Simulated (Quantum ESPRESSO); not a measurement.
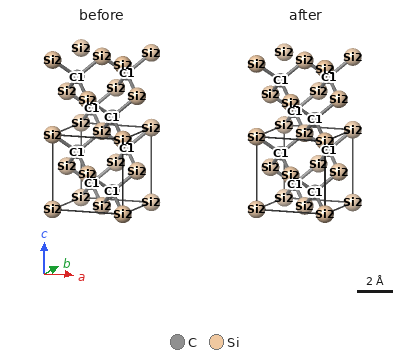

The structure of solid SiC (a generated structure, set up in F-43m) before (left) and after (right) a relaxation, at one scale.

Style: ball-and-stick. Shown: the conventional cell (4 times the calculation's cell), repeated 1 × 1 × 2 with one cell outlined, slightly off an axis. Lengths and directions refer to the drawn axes.

The run lets cell and atoms move.

Method: Kohn-Sham DFT of a periodic cell, PBEsol, PseudoDojo 0.4.1 SR PBEsol standard in Quantum ESPRESSO.

Input file:
```
&CONTROL
  calculation = 'vc-relax'
  prefix = 'pwscf'
  outdir = './tmp'
  pseudo_dir = './pseudo'
  tprnfor = .true.
  tstress = .true.
  disk_io = 'low'
  nstep = 40
  forc_conv_thr = 0.0004
  etot_conv_thr = 1d-05
/
&SYSTEM
  ibrav = 0
  nat = 2
  ntyp = 2
  ecutwfc = 82
  nbnd = 9
  occupations = 'fixed'
/
&ELECTRONS
  conv_thr = 4d-10
  electron_maxstep = 120
  mixing_beta = 0.5
/
&IONS
  ion_dynamics = 'bfgs'
/
&CELL
  cell_dynamics = 'bfgs'
  press = 200
  press_conv_thr = 0.3
/
ATOMIC_SPECIES
C     12.0110 C.upf
Si    28.0850 Si.upf
CELL_PARAMETERS angstrom
   0.0000000000    2.1800000000    2.1800000000
   2.1800000000    0.0000000000    2.1800000000
   2.1800000000    2.1800000000    0.0000000000
ATOMIC_POSITIONS crystal
C      0.2500000000    0.2500000000    0.2500000000
Si     0.0000000000    0.0000000000    0.0000000000
K_POINTS automatic
13 13 13 0 0 0
```

Launched with:
```bash
OMP_NUM_THREADS=1 pw.x -in pw.in > pw.out
```

### What changed between the two?

Over 3 geometry steps the energy rises by 45.3 meV per atom. With the target pressure of 20 GPa, the enthalpy E + pV changes by −53.9 meV per atom. All forces vanish by symmetry, so only the cell relaxes. The pressure goes from −0.46 to 19.97 GPa. The atoms keep their places relative to the cell (all moves are under 0.005 Å). Cell: a = b = c 4.360 → 4.246 Å (−2.6 %). Volume −7.7 %. Some distances before and after: C1–Si2 1.888 → 1.838 Å. The space group stays F-43m (No. 216). The run took 89 s on 1 thread of Intel(R) Xeon(R) Platinum 8375C CPU @ 2.90GHz (Ice Lake), on a shared host, peak memory 0.06 GiB.

The version of Quantum ESPRESSO was 7.5.
